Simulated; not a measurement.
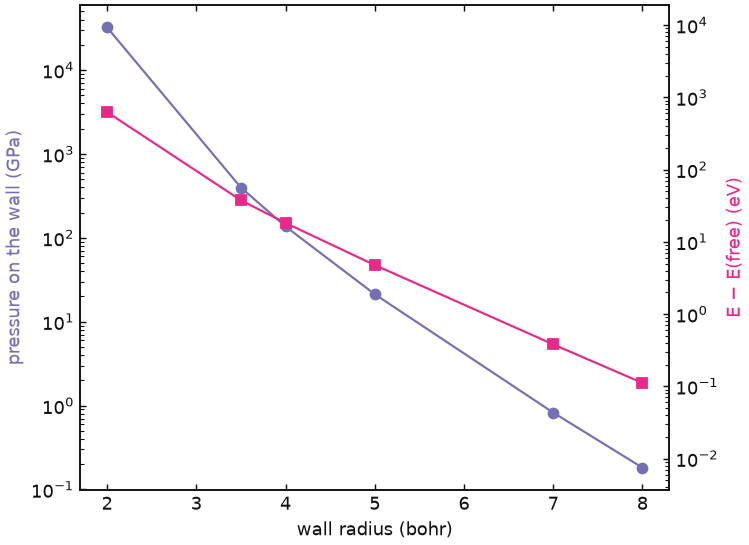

The neutral seaborgium atom in the configuration [Rn] 5f14 6d4 7s2. It is put inside a hard spherical wall of varying radius. Theory: scalar-relativistic Kohn-Sham, PBEsol, spin-unpolarised, spherical densities, finite nucleus (computed with the in-house radial solver). The plot shows the pressure on the wall (left axis) and the energy above the free species (right axis).

**How do pressure and energy grow as the wall closes in?**

The pressure grows from 0.18 GPa at 8 bohr through 21 GPa at 5 bohr to 32000 GPa at 2 bohr, and the energy above the free species from 0.111 eV through 4.77 eV to 624.5 eV. The pressure is −dE/dV with V = 4πR³/3.

Time and hardware: 9 timed runs behind this took 0.18 to 0.23 s of wall time each (median 0.2 s), on one thread (processor not recorded).
